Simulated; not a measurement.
# Simulated STM of Pd(110)-(3x1)-Au surface alloy, part 2 of 3

Wanted: filled- and empty-state images of Pd(110)-(3x1)-Au surface alloy.

Plane-wave DFT, PBE, built-in PAW (the session's first sound run).

So far, work function, upper face (eV): step 2 (relaxing the slab) 4.90.

## Step 3: Images and spectra

This step: plane-wave DFT, PBE, built-in PAW; Tersoff-Hamann images.

In the Tersoff-Hamann model the current follows the density of the states between the Fermi level and the bias, at the tip's place. That density is a faint tail, so the mesh is dense, empty bands are added and converged tightly, and narrow windows give the spectrum.

input.yaml

```yaml
crystal:
  lattice:
    - [3.89, 0.0, 0.0]
    - [0.0, 8.2519361364, 0.0]
    - [0.0, 0.0, 22.8012907576]
  atoms:
    - { symbol: Pd, position: [0.0, 1.7e-09, 0.3727859133] }
    - { symbol: Pd, position: [0.0, 0.3333333317, 0.3727859133] }
    - { symbol: Pd, position: [0.0, 0.6666666667, 0.3727859133] }
    - { symbol: Pd, position: [0.5, 0.1666666667, 0.4331036692] }
    - { symbol: Pd, position: [0.5, 0.5000000017, 0.4331036692] }
    - { symbol: Pd, position: [0.5, 0.8333333317, 0.4331036692] }
    - { symbol: Pd, position: [0.0, 4.12516e-05, 0.4950694372] }
    - { symbol: Pd, position: [0.0, 0.3332920817, 0.4950694372] }
    - { symbol: Pd, position: [0.0, 0.6666666667, 0.4955398644] }
    - { symbol: Pd, position: [0.5, 0.1666666667, 0.5586846464] }
    - { symbol: Pd, position: [0.5, 0.4996656886, 0.5593645557] }
    - { symbol: Pd, position: [0.5, 0.8336676447, 0.5593645557] }
    - { symbol: Pd, position: [0.0, 0.0016022743, 0.6164856363] }
    - { symbol: Pd, position: [0.0, 0.331731059, 0.6164856363] }
    - { symbol: Au, position: [0.0, 0.6666666667, 0.6217840364] }
kpoints:
  mp_grid: { grid: [16, 8, 1] }
hamiltonian:
  xc: pbe
scf:
  occupations: { method: fermi_dirac, width: 0.05 }
  convergence: { dr2_threshold: 1.0e-09 }
  n_extra_bands: 30
efield:
  axis: 3
  dipole_correction: true
  ramp_position: 0.97
  ramp_width: 0.06
output:
  band_densities:
    - { e_range: [-0.2, 0] }
    - { e_range: [-0.7, 0] }
    - { e_range: [-1.5, 0] }
    - { e_range: [0, 0.2] }
    - { e_range: [0, 0.7] }
    - { e_range: [0, 1.5] }
    - { e_range: [-2.0, -1.8] }
    - { e_range: [-1.8, -1.6] }
    - { e_range: [-1.6, -1.4] }
    - { e_range: [-1.4, -1.2] }
    - { e_range: [-1.2, -1.0] }
    - { e_range: [-1.0, -0.8] }
    - { e_range: [-0.8, -0.6] }
    - { e_range: [-0.6, -0.4] }
    - { e_range: [-0.4, -0.2] }
    - { e_range: [0.2, 0.4] }
    - { e_range: [0.4, 0.6] }
    - { e_range: [0.6, 0.8] }
    - { e_range: [0.8, 1.0] }
    - { e_range: [1.0, 1.2] }
    - { e_range: [1.2, 1.4] }
    - { e_range: [1.4, 1.6] }
    - { e_range: [1.6, 1.8] }
    - { e_range: [1.8, 2.0] }
  band_residual_tolerance: 0.0001
  dos: { projected: true, e_range: [-5, 4] }
  write_potential: true
  write_density: true
  volumetric_format: npy
```

Run with:

```
$ dft run input.yaml --threads 4 --pin off --max-ram 6144MiB --backend cpu --events-out ev --progress --plain --runs-dir out
```

Numbers of over 12 decimals in the logs are rounded to 6 here.

The log of the run:

```text
[...]
Crystal: 15 atoms, lattice volume = 731.922 Å³
Basis set: ecut = 420 eV, 14311 PW (Γ)
Bands: 166, of which v1, the nominal top of the filled ones, is band 136 counted from 1 (135 counted from 0)
Symmetry: 4 space group operations
[...]
k-points: 45 of 128
[...]
SCF iter   1: F=—  HF=-110763.445350 eV  |F-HF|=—  |Δ(HF+E_count)|=         —  Δρ=8.52e-3  dr2=2.85e0  ethr=1.77e-3  p=-0.006 e·Å  D=-1.48e-3 V/Å  ΔV_dip=0.03 eV  dr2_dipole=4.23e-1  V_vac-E_F(+/−)=4.65/4.62 eV  ⟨swp⟩=8.0  Hψ=32662  notcnv=0  defer=256
[...]
SCF iter  16: F=-110763.358205 eV  HF=-110763.358205 eV  |F-HF|=7.57e-10  |Δ(HF+E_count)|=   2.01e-9  Δρ=1.93e-7  dr2=6.15e-10  ethr=1.00e-12  p=-0.030 e·Å  D=-7.38e-3 V/Å  ΔV_dip=0.17 eV  dr2_dipole=5.99e-12  V_vac-E_F(+/−)=4.90/4.73 eV  ⟨swp⟩=20.9  Hψ=32439  notcnv=0
SCF 1 converged in 16 iterations: F = -110763.358205 eV  dr2 = 6.15e-10
[...]
WARN: The input density's exchange-correlation potential varies sharply where the density is thin. Do not read a vacuum level from v_tot or v_xc, or from such a field of the output density. On a cell that repeats whose density bears no net charge and no dipole along the vacuum's axis use v_es (v_loc + v_h of the components); under efield.dipole_correction with no amplitude use v_es + v_field, which holds any external [...]
SCF converged after 16 iterations
Free energy (F): -110763.358205 eV
[...]
Internal energy: -110763.083163 eV  (E = F + TS)
E sigma→0 (E₀):  -110763.220684 eV
Entropy (-TS):   -0.275042 eV (-18.336 meV/atom)
Fermi energy:    2.688007 eV
Dipole field:    D = -0.007377 V/Å  (p = -0.029838 e·Å, saw-weighted, corrected)
Work function:   Φ+ = 4.9010 eV   Φ− = 4.7328 eV
[...]
--- Band table (eV; the first three rows and the last of 45) ---
  k-point 0: bands = [... 132 lower, 2.5146, 2.5533, 2.5578, 2.5939, 2.7757, 2.8201, 2.8494, 2.8719, ... 26 higher]
  k-point 1: bands = [... 132 lower, 2.5009, 2.6097, 2.7464, 2.8085, 2.8293, 2.8731, 2.8917, 2.9034, ... 26 higher]
  k-point 2: bands = [... 132 lower, 2.5630, 2.6517, 2.7397, 2.7467, 2.7670, 2.9029, 2.9300, 2.9674, ... 26 higher]
  k-point 44: bands = [... 132 lower, 2.7300, 2.7632, 2.7735, 2.8224, 2.9411, 3.1250, 3.1744, 3.8501, ... 26 higher]
--- Band densities, each state counted as filled ---
  window                                       electrons  max residual (eV)  cut levels
  e_range: [-0.2, 0]                            7.109375             2.5e-6           0
  e_range: [-0.7, 0]                           26.234375             2.5e-6           0
  e_range: [-1.5, 0]                           52.312500             2.5e-6           0
  e_range: [0, 0.2]                             5.609375             1.6e-5           0
  e_range: [0, 0.7]                             8.578125             2.6e-5           0
  e_range: [0, 1.5]                            11.765625             2.8e-5           0
  e_range: [-2, -1.8]                           7.031250             2.2e-6           0
  e_range: [-1.8, -1.6]                         5.656250             2.0e-6           0
  e_range: [-1.6, -1.4]                         5.531250             1.8e-6           0
  e_range: [-1.4, -1.2]                         6.437500             1.8e-6           0
  e_range: [-1.2, -1]                           6.781250             1.8e-6           0
  e_range: [-1, -0.8]                           6.078125             2.2e-6           0
  e_range: [-0.8, -0.6]                         7.625000             2.1e-6           0
  e_range: [-0.6, -0.4]                         7.453125             2.2e-6           0
  e_range: [-0.4, -0.2]                         7.890625             2.3e-6           0
  e_range: [0.2, 0.4]                           1.562500             1.7e-5           0
  e_range: [0.4, 0.6]                           0.890625             2.6e-5           0
  e_range: [0.6, 0.8]                           0.812500             2.6e-5           0
  e_range: [0.8, 1]                             0.906250             2.1e-5           0
  e_range: [1, 1.2]                             0.875000             2.8e-5           0
  e_range: [1.2, 1.4]                           0.796875             1.3e-5           0
  e_range: [1.4, 1.6]                           0.609375             1.2e-5           0
  e_range: [1.6, 1.8]                           0.968750             1.7e-5           0
  e_range: [1.8, 2]                             0.703125             1.1e-5           0
```

Elapsed: 2.7 min, on 4 threads of Intel Xeon Platinum 8488C (Sapphire Rapids), shared host; peak memory 4.8 GiB; 11 min of CPU time.

The column dr2 measures how far the density is from self-consistency, as an energy; F and HF (Harris–Foulkes) agree once it is small.

Numbers from this step:

```yaml
energy_at_zero_smearing: -110763.2207 eV
work_function_upper_face: 4.901 eV
work_function_lower_face: 4.733 eV
dipole_along_the_normal: -0.02984 e·Å
decay_constant_at_minus_0p2_v: 1.310 Å⁻¹
decay_constant_at_minus_0p7_v: 1.303 Å⁻¹
decay_constant_at_minus_1p5_v: 1.304 Å⁻¹
decay_constant_at_plus_0p2_v: 1.161 Å⁻¹
decay_constant_at_plus_0p7_v: 1.097 Å⁻¹
decay_constant_at_plus_1p5_v: 1.099 Å⁻¹
step_between_the_vacuum_levels: 0.1682 eV
```

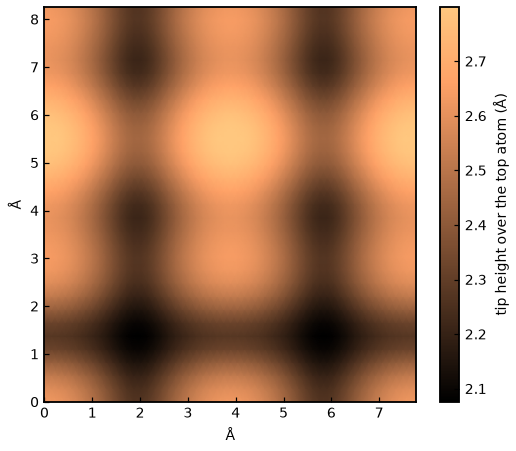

Tip height over the top atom over a1 and a2. Constant current at the density 8.794e-05 e/Å^3, sample bias +0.2 V. The cell is repeated, with its origin at the lower left corner.

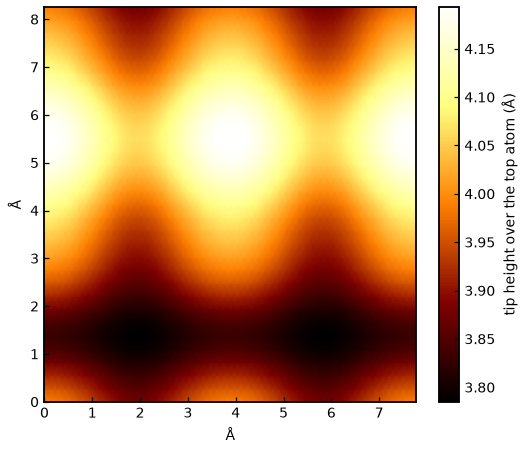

Tip height over the top atom over a1 and a2. Constant current at the density 2.755e-06 e/Å^3, sample bias +0.2 V. The cell is repeated, with its origin at the lower left corner.

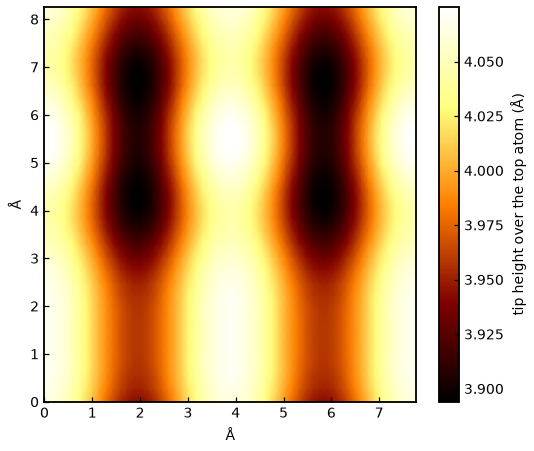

Tip height over the top atom over a1 and a2. Constant current at the density 5.288e-05 e/Å^3, sample bias +1.5 V. The cell is repeated, with its origin at the lower left corner.

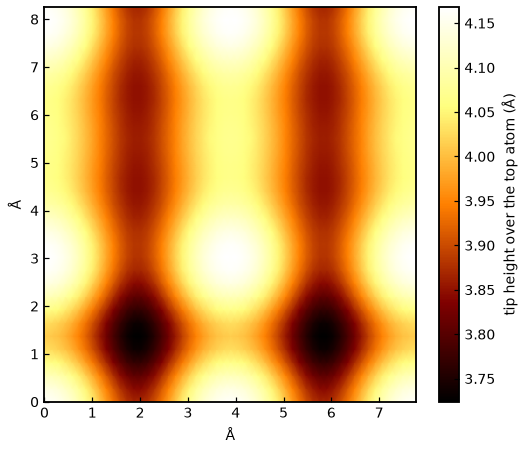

Tip height over the top atom over a1 and a2. Constant current at the density 1.693e-06 e/Å^3, sample bias -0.2 V. The cell is repeated, with its origin at the lower left corner.

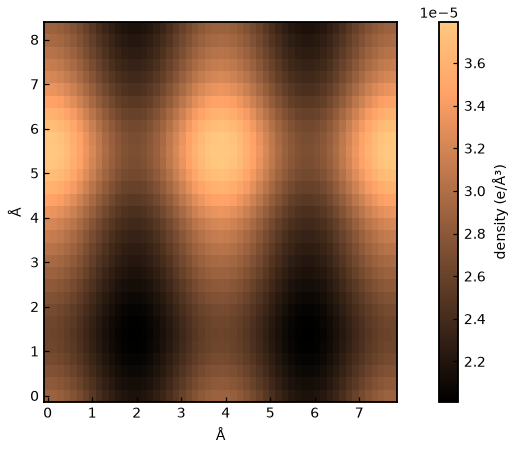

Density over a1 and a2. Constant height 4 Å over the top atom, sample bias +0.7 V. The cell is repeated, with its origin at the lower left corner.

Table of local density of states 4 A over the top atom by energy, zero at the Fermi level; values in e/(Å³ eV):

```csv
energy (eV),mean over the cell,over Au (atom 15),over Pd (atom 13)
-1.90,3.4e-6,8.3e-6,1.9e-6
-1.70,5.3e-6,1.1e-5,3.7e-6
-1.50,3.5e-6,4.3e-6,3.9e-6
-1.30,6.4e-6,1.3e-5,4.9e-6
-1.10,9.3e-6,1.5e-5,8.9e-6
-0.90,1.2e-5,2.4e-5,1.1e-5
-0.70,1.9e-5,2.1e-5,2.6e-5
-0.50,1.1e-5,1.8e-5,1.3e-5
-0.30,9.3e-6,1.2e-5,1.3e-5
-0.10,8.5e-6,1.0e-5,1.3e-5
0.10,1.4e-5,2.2e-5,1.3e-5
0.30,6.0e-5,7.2e-5,6.6e-5
0.50,3.9e-5,6.0e-5,3.9e-5
0.70,3.3e-5,4.0e-5,4.0e-5
0.90,3.6e-5,3.4e-5,4.6e-5
1.10,3.6e-5,3.2e-5,4.5e-5
1.30,3.0e-5,3.6e-5,3.4e-5
1.50,2.2e-5,2.4e-5,2.7e-5
1.70,3.1e-5,3.6e-5,3.5e-5
1.90,2.0e-5,2.5e-5,2.4e-5
```

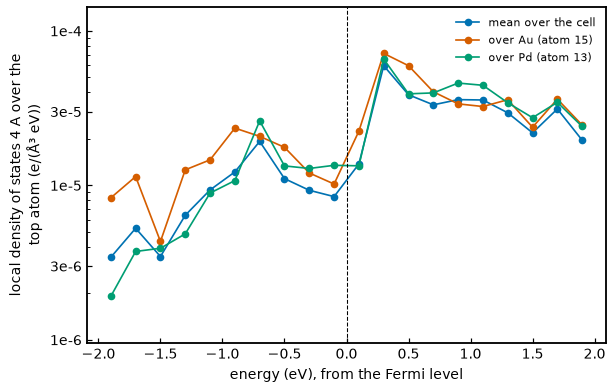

Local density of states 4 A over the top atom against energy.

States from -1.5 to 0 eV. Planar mean of the window's density against height over the top atom:

```csv
height over the top atom (Å),planar mean of the window's density (e/Å³)
1.50,0.0102
1.75,0.00532
2.00,0.00277
2.25,0.00145
2.50,7.6e-4
2.75,4.0e-4
3.00,2.1e-4
3.25,1.1e-4
3.50,5.7e-5
3.75,3.0e-5
4.00,1.6e-5
4.25,8.1e-6
4.50,4.2e-6
4.75,2.2e-6
5.00,1.1e-6
5.25,5.9e-7
5.50,3.1e-7
5.75,1.6e-7
6.00,8.4e-8
6.25,4.4e-8
6.50,2.3e-8
6.75,1.2e-8
7.00,6.3e-9
```

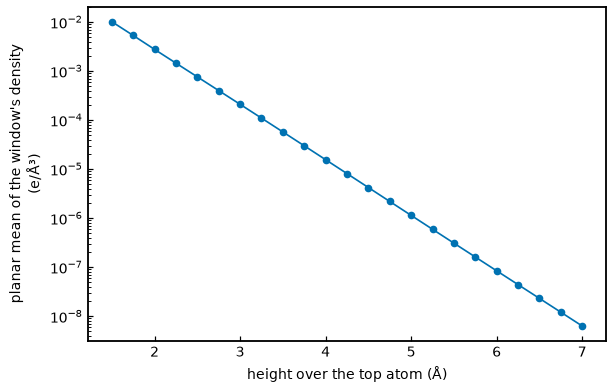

Planar mean of the window's density against height over the top atom.

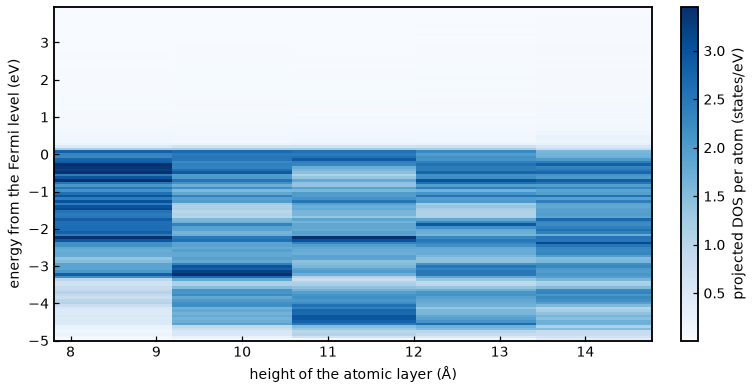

Projected DOS per atom over height of the atomic layer and energy from the Fermi level. Layers: Pd3 Pd3 Pd3 Pd3 Pd2Au from below.

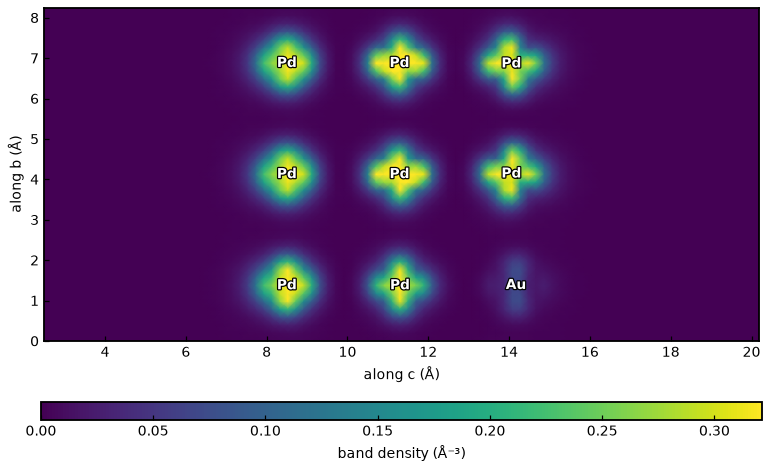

Band density in the cb plane at fractional x = 0.000, with atoms of Pd and Au within 0.2 Å of it. The map starts off the cell's origin, so that atoms lie inside it. The far vacuum is left out of the map.

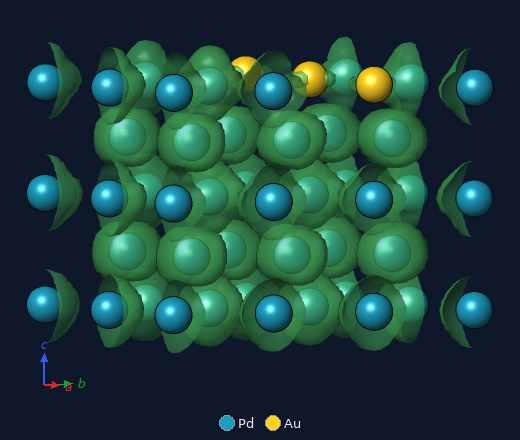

Surface of band density = 0.056 Å⁻³, which holds about 70 % of the integral of its size. 2×1×1 cells are drawn.

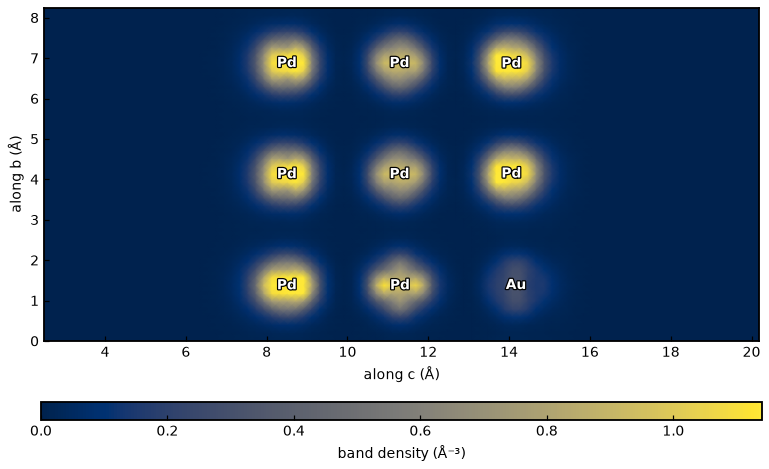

Band density in the cb plane at fractional x = 0.000, with atoms of Pd and Au within 0.2 Å of it. The map starts off the cell's origin, so that atoms lie inside it. The far vacuum is left out of the map.

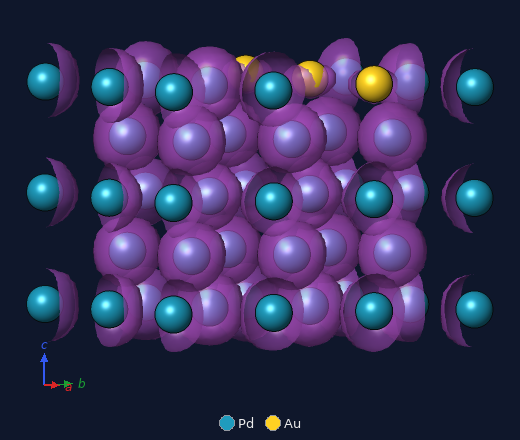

Surface of band density = 0.19 Å⁻³, which holds about 70 % of the integral of its size. 2×1×1 cells are drawn.

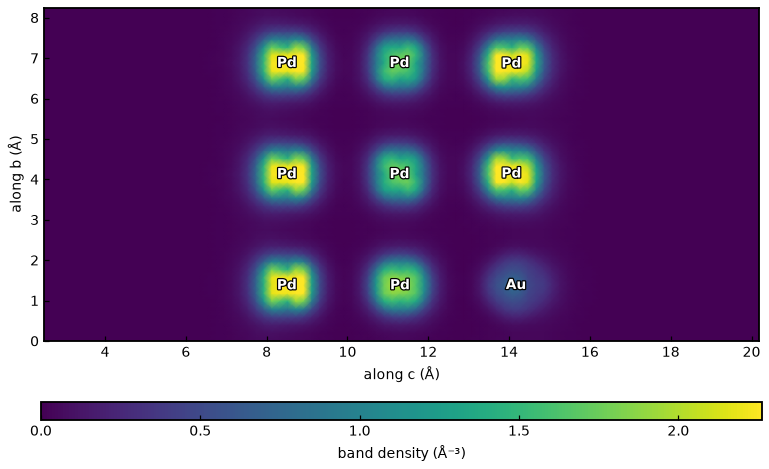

Band density in the cb plane at fractional x = 0.000, with atoms of Pd and Au within 0.2 Å of it. The map starts off the cell's origin, so that atoms lie inside it. The far vacuum is left out of the map.

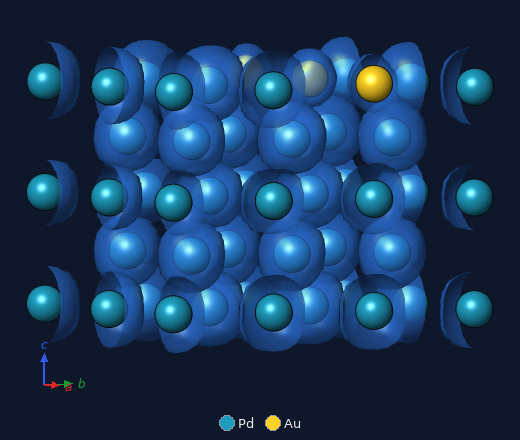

Surface of band density = 0.33 Å⁻³, which holds about 70 % of the integral of its size. 2×1×1 cells are drawn.

By hand: a state at energy E under a flat barrier decays with κ = 0.512 √(barrier in eV) Å⁻¹. For the window at +0.2 V the mean barrier is 4.90 − (+0.10) = 4.80 eV, so κ = 1.12 Å⁻¹ for states at the zone centre; the fit gives 1.16 Å⁻¹. It is larger, as for states with momentum along the surface, which decay faster.

Over the biases and setpoints the corrugation runs from 0.18 to 0.88 Å.

(Continued in part 3 of 3.)

[Logs are printed without paths, hosts, clocks, repeated set-up lines and the standing remarks that a program may print on its own settings, such as how far it seeks lower states.]

[Hosts, paths, dates, database ids (printed as entryN), source tags and the programs' standing remarks are cut or masked in the printed files.]
